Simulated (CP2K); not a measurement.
# CH3Cl2Si (SMILES [CH2][SiH](Cl)Cl) at AM1

Aim: the vertical ionisation energy of CH3Cl2Si at AM1, from 2 runs. 

The calculation is run with CP2K 2026.2.

7 further runs of the same task are left out: 3 that didn't finish, 4 set aside as unsound or not needed.

### Step 1. The structure to begin with

CH3Cl2Si has 7 atoms, charge 0, and is taken as a doublet. As SMILES, `[CH2][SiH](Cl)Cl`. The coordinates come from a PBE0-D4/def2-TZVP relaxation. This is one conformer, not always the lowest.

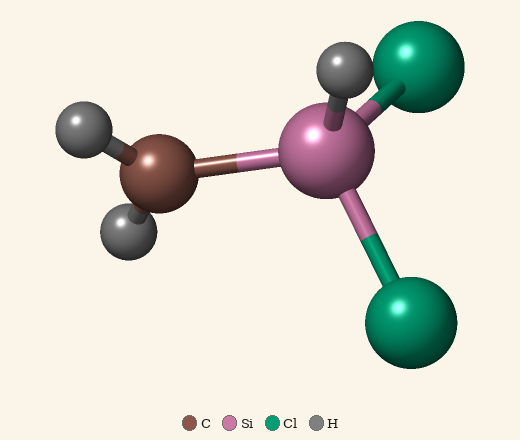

The structure, seen from a chosen angle (carbon brown, silicon pink, chlorine teal, hydrogen grey).

### Step 2. A single-point energy at AM1

gas.inp

```
&GLOBAL
 PROJECT_NAME gas
 RUN_TYPE ENERGY
 PRINT_LEVEL MEDIUM
&END GLOBAL
&FORCE_EVAL
 METHOD Quickstep
 &DFT
  MULTIPLICITY 2
  UKS T
  &QS
   METHOD AM1
   EPS_DEFAULT 1.0E-10
   &SE
    &COULOMB
     CUTOFF [angstrom] 50
     RC_RANGE [angstrom] 0
    &END COULOMB
    &EXCHANGE
     CUTOFF [angstrom] 50
     RC_RANGE [angstrom] 0
    &END EXCHANGE
   &END SE
  &END QS
  # isolated system
  &POISSON
   PERIODIC NONE
   POISSON_SOLVER ANALYTIC
  &END POISSON
  # self-consistent field
  &SCF
   SCF_GUESS ATOMIC
   EPS_SCF 1.0E-07
   MAX_SCF 30
   &OT
    MINIMIZER DIIS
    PRECONDITIONER FULL_SINGLE_INVERSE
   &END OT
   &OUTER_SCF
    EPS_SCF 1.0E-07
    MAX_SCF 10
   &END OUTER_SCF
  &END SCF
  &PRINT
   &MOMENTS
    PERIODIC F
    REFERENCE COM
    MAX_MOMENT 1
   &END MOMENTS
   &MO_CUBES
    NLUMO 5
    NHOMO -1
    WRITE_CUBE F
   &END MO_CUBES
   &HIRSHFELD OFF
   &END HIRSHFELD
  &END PRINT
 &END DFT
 &SUBSYS
  &CELL
   ABC 13 13.8 12.8
   PERIODIC NONE
  &END CELL
  &COORD
   C     -0.692700     0.892600     0.197500
   Si     0.466300    -0.499500    -0.003900
   Cl     1.593800    -0.235400    -1.694300
   Cl    -0.574000    -2.252500    -0.209200
   H     -1.447700     1.127200    -0.545500
   H     -0.668800     1.540600     1.067500
   H      1.384500    -0.641000     1.142000
  &END COORD
  &TOPOLOGY
   &CENTER_COORDINATES
   &END CENTER_COORDINATES
  &END TOPOLOGY
 &END SUBSYS
&END FORCE_EVAL
```

The run is started by

```sh
$ OMP_NUM_THREADS=1 cp2k.psmp -i gas.inp -o gas.out
```

The log of the run:

```text
CP2K| version string:                                       CP2K version 2026.2
 CP2K| Input file name                                                   gas.inp

 GLOBAL| Basis set file name                                           BASIS_SET
 GLOBAL| Potential file name                                           POTENTIAL
 GLOBAL| Coordinate file name                                      __STD_INPUT__
 GLOBAL| Method name                                                        CP2K
 GLOBAL| Project name                                                        gas
 GLOBAL| Run type                                                         ENERGY
 GLOBAL| FFT library                                                       FFTW3
 GLOBAL| Diagonalization library                                       ScaLAPACK
 GLOBAL| Global print level                                               MEDIUM
 GLOBAL| Total number of message passing processes                             1
 GLOBAL| Number of threads for this process                                    1
 GLOBAL| CPU model name                                                  UNKNOWN

 CELL| Volume [angstrom^3]:                                          2296.320000
 CELL| Vector a [angstrom]:      13.000     0.000     0.000   |a| =    13.000000
 CELL| Vector b [angstrom]:       0.000    13.800     0.000   |b| =    13.800000
 CELL| Vector c [angstrom]:       0.000     0.000    12.800   |c| =    12.800000
 CELL| Angle (b,c), alpha [degree]:                                    90.000000
 CELL| Angle (a,c), beta  [degree]:                                    90.000000
 CELL| Angle (a,b), gamma [degree]:                                    90.000000
 CELL| Numerically orthorhombic:                                             YES
 CELL| Periodicity                                                          NONE

 GENERATE|  Preliminary Number of Bonds generated:                             0
 GENERATE|  Achieved consistency in connectivity generation.

                                   2008 - 2015

 SEMIEMPIRICAL|                             Coulomb Integral cutoff/taper values
 SEMIEMPIRICAL| Cutoff [a.u.]                                             94.486
 SEMIEMPIRICAL| Taper  [a.u.]                                             94.486
 SEMIEMPIRICAL| Range  [a.u.]                                              0.000

 SEMIEMPIRICAL|                            Exchange Integral cutoff/taper values
 SEMIEMPIRICAL| Cutoff [a.u.]                                             94.486
 SEMIEMPIRICAL| Taper  [a.u.]                                             94.486
 SEMIEMPIRICAL| Range  [a.u.]                                              0.000

 ATOMIC KIND INFORMATION

  1. Atomic kind: C                                     Number of atoms:       1

     Orbital Basis Set                                             Carbon_STO-6G

       Number of orbital shell sets:                                           2
       Number of orbital shells:                                               2
       Number of primitive Cartesian functions:                               12
       Number of Cartesian basis functions:                                    4
       Number of spherical basis functions:                                    4
       Norm type:                                                              2

     AE Potential information for                                         Carbon
       Gaussian exponent of the core charge distribution:               3.373250
       Electronic configuration (s p d ...):                       2   2   0   0

  2. Atomic kind: Si                                    Number of atoms:       1

     Orbital Basis Set                                            Silicon_STO-6G

       Number of orbital shell sets:                                           2
       Number of orbital shells:                                               2
       Number of primitive Cartesian functions:                               12
       Number of Cartesian basis functions:                                    4
       Number of spherical basis functions:                                    4
       Norm type:                                                              2

     AE Potential information for                                        Silicon
       Gaussian exponent of the core charge distribution:               1.623245
       Electronic configuration (s p d ...):                       2   2   0   0

  3. Atomic kind: Cl                                    Number of atoms:       2

     Orbital Basis Set                                           Chlorine_STO-6G

       Number of orbital shell sets:                                           2
       Number of orbital shells:                                               2
       Number of primitive Cartesian functions:                               12
       Number of Cartesian basis functions:                                    4
       Number of spherical basis functions:                                    4
       Norm type:                                                              2

     AE Potential information for                                       Chlorine
       Gaussian exponent of the core charge distribution:               2.040608
       Electronic configuration (s p d ...):                       2   5   0   0

  4. Atomic kind: H                                     Number of atoms:       3

     Orbital Basis Set                                           Hydrogen_STO-6G

[... 101 lines left out ...]
  Step     Update method      Time    Convergence         Total energy    Change
[... 14 lines left out ...]
  Total energy [eV]:                                        -1002.40969151514594
[... 2 lines left out ...]
  Heat of formation [kcal/mol]:                               -60.02584371966361
[... 1 line left out ...]
  outer SCF iter =    1 RMS gradient =   0.20E-02 energy =        -36.8378799402

  ----------------------------------- OT ---------------------------------------
  Minimizer      : DIIS                : direct inversion
                                         in the iterative subspace
                                         using   7 DIIS vectors
                                         safer DIIS on
  Preconditioner : FULL_SINGLE_INVERSE : inversion of
                                         H + eS - 2*(Sc)(c^T*H*c+const)(Sc)^T
  Precond_solver : DEFAULT
  stepsize       :    0.08000000                  energy_gap     :    0.08000000
  eps_taylor     :   0.10000E-15                  max_taylor     :             4
  ----------------------------------- OT ---------------------------------------

  Step     Update method      Time    Convergence         Total energy    Change
  ------------------------------------------------------------------------------
     1 OT DIIS     0.80E-01    0.0     0.00427372       -36.8385830167 -7.03E-04
     2 OT DIIS     0.80E-01    0.0     0.00380004       -36.8392371006 -6.54E-04
     3 OT DIIS     0.80E-01    0.0     0.00233636       -36.8414250482 -2.19E-03
[... 26 lines of this table left out ...]
    30 OT DIIS     0.80E-01    0.0     0.00000027       -36.8432707611 -1.76E-11

  Leaving inner SCF loop after reaching    30 steps.

  Core-core repulsion energy [eV]:                           1253.18890202054558
  Core Hamiltonian energy [eV]:                             -1629.51861122503215
  Two-electron integral energy [eV]:                        -1252.45334801249896
  Electronic energy [eV]:                                   -2255.74528523128174

  Total energy [eV]:                                        -1002.55638321073593

  Atomic reference energy [eV]:                               999.80672477726148
  Heat of formation [kcal/mol]:                               -63.40863485037703

  outer SCF iter =    2 RMS gradient =   0.27E-06 energy =        -36.8432707611

  ----------------------------------- OT ---------------------------------------
  Minimizer      : DIIS                : direct inversion
                                         in the iterative subspace
                                         using   7 DIIS vectors
                                         safer DIIS on
  Preconditioner : FULL_SINGLE_INVERSE : inversion of
                                         H + eS - 2*(Sc)(c^T*H*c+const)(Sc)^T
  Precond_solver : DEFAULT
  stepsize       :    0.08000000                  energy_gap     :    0.08000000
  eps_taylor     :   0.10000E-15                  max_taylor     :             4
  ----------------------------------- OT ---------------------------------------

  Step     Update method      Time    Convergence         Total energy    Change
  ------------------------------------------------------------------------------
     1 OT DIIS     0.80E-01    0.0     0.00000024       -36.8432707611 -8.11E-12
     2 OT DIIS     0.80E-01    0.0     0.00000022       -36.8432707611 -2.10E-12
     3 OT DIIS     0.80E-01    0.0     0.00000015       -36.8432707611 -9.77E-12
     4 OT DIIS     0.80E-01    0.0     0.00000009       -36.8432707611 -8.10E-12

  *** SCF run converged in     4 steps ***

  Core-core repulsion energy [eV]:                           1253.18890202054558
  Core Hamiltonian energy [eV]:                             -1629.51866749887267
  Two-electron integral energy [eV]:                        -1252.45323546634586
  Electronic energy [eV]:                                   -2255.74528523204572

  Total energy [eV]:                                        -1002.55638321150013

  Atomic reference energy [eV]:                               999.80672477726148
  Heat of formation [kcal/mol]:                               -63.40863486799791

  outer SCF iter =    3 RMS gradient =   0.88E-07 energy =        -36.8432707611
  outer SCF loop converged in   3 iterations or   64 steps

 POPULATION ANALYSIS

 # Atom  Element  Kind  Atomic population (alpha,beta)   Net charge  Spin moment
      1     C        1           2.849910     1.692850    -0.542760     1.157060
      2     Si       2           1.398976     1.502033     1.098991    -0.103057
      3     Cl       3           3.667752     3.639369    -0.307121     0.028384
      4     Cl       3           3.667005     3.640224    -0.307229     0.026781
      5     H        4           0.407645     0.464393     0.127962    -0.056748
      6     H        4           0.409084     0.465814     0.125102    -0.056730
      7     H        4           0.599628     0.595318    -0.194946     0.004310
 # Total charge and spin        13.000000    12.000000    -0.000000

 SE_DIPOLE| Dipole type                                             non-periodic
 SE_DIPOLE| Moment [a.u.]           0.12873960      -0.57895558      -0.59626903
 SE_DIPOLE| Moment [Debye]          0.32722339      -1.47155816      -1.51556455
 SE_DIPOLE| Derivative [a.u.]       0.00000000       0.00000000       0.00000000

 *** WARNING in qs_scf_post_se.F:140 :: Printing of MO cube files not ***
 *** implemented for Semi-Empirical method.                           ***

 ENERGY| Total FORCE_EVAL ( QS ) energy [hartree]            -36.843270761106282

 MEMORY| Estimated peak process memory [MiB]                                 142

 -------------------------------------------------------------------------------
 ----                             MULTIGRID INFO                            ----
 -------------------------------------------------------------------------------
 total grid count     :          1806              cutoff [a.u.]            1.00

 -------------------------------------------------------------------------------
 -                                                                             -
 -                                T I M I N G                                  -
 -                                                                             -
 -------------------------------------------------------------------------------
 SUBROUTINE                       CALLS  ASD         SELF TIME        TOTAL TIME
                                MAXIMUM       AVERAGE  MAXIMUM  AVERAGE  MAXIMUM
 CP2K                                 1  1.0    0.003    0.003    1.074    1.074
 qs_energies                          1  2.0    0.000    0.000    1.068    1.068
 scf_env_do_scf                       1  3.0    0.000    0.000    1.064    1.064
 scf_env_do_scf_inner_loop           64  4.0    0.005    0.005    1.034    1.034
 qs_scf_new_mos                      64  5.0    0.000    0.000    0.958    0.958
 qs_scf_loop_do_ot                   64  6.0    0.000    0.000    0.957    0.957
 ot_scf_mini                         64  7.0    0.001    0.001    0.916    0.916
 dbcsr_multiply_generic            2989 10.3    0.053    0.053    0.830    0.830
 ot_mini                             64  8.0    0.000    0.000    0.649    0.649
 qs_ot_get_derivative               128  9.0    0.001    0.001    0.558    0.558
 make_m2s                          5978 11.3    0.025    0.025    0.336    0.336
 qs_ot_get_derivative_taylor         70 10.0    0.002    0.002    0.278    0.278
 multiply_cannon                   2989 11.3    0.156    0.156    0.250    0.250
 qs_ot_get_p                        134  7.9    0.001    0.001    0.194    0.194
 make_images                       5978 12.3    0.066    0.066    0.180    0.180
 -------------------------------------------------------------------------------

 -------------------------------------------------------------------------------
```

It took 1.3 s on 1 thread of Arm Neoverse V1, shared host.

[end of part 1 of 2]
